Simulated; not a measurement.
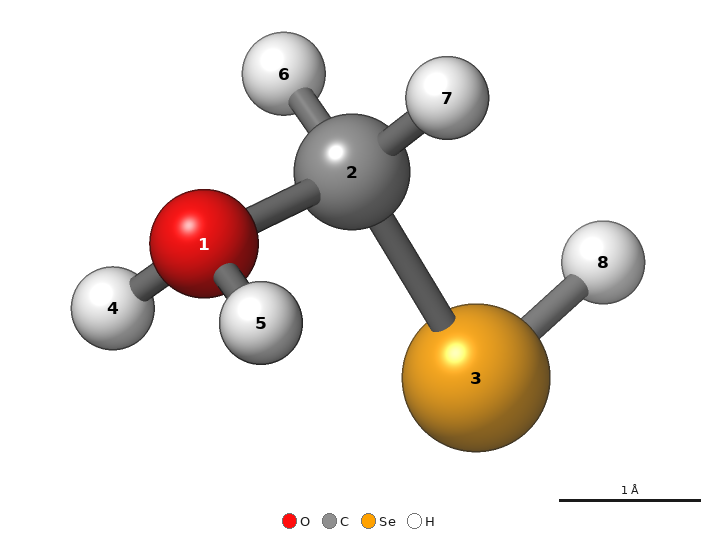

Simulated data, not a measurement (program: the program).

Numbered structure. The species has charge +1 and is a spin singlet. Geometry: atoms displaced at random (about 0.015 Å) from a stationary point of GFN2-xTB.

Q: Describe the coordination of atom 3.

A: Se3 has 2 neighbours (C2 at 1.96, H8 at 1.42 Å); the arrangement is bent.

Q: What is the geometry at C2?

A: C2 has 4 neighbours (O1 at 1.46, Se3 at 1.96, H6 at 1.13, H7 at 1.07 Å); the arrangement is tetrahedral.

Q: How are the neighbours of atom 1 arranged?

A: O1 has 3 neighbours (C2 at 1.46, H4 at 0.96, H5 at 0.98 Å); the arrangement is trigonal pyramidal.

Timing: the CCSD(T)/def2-TZVPP run behind this (8 atoms in its input) took 4.3 min on 4 threads (processor not recorded). The program was a development build.
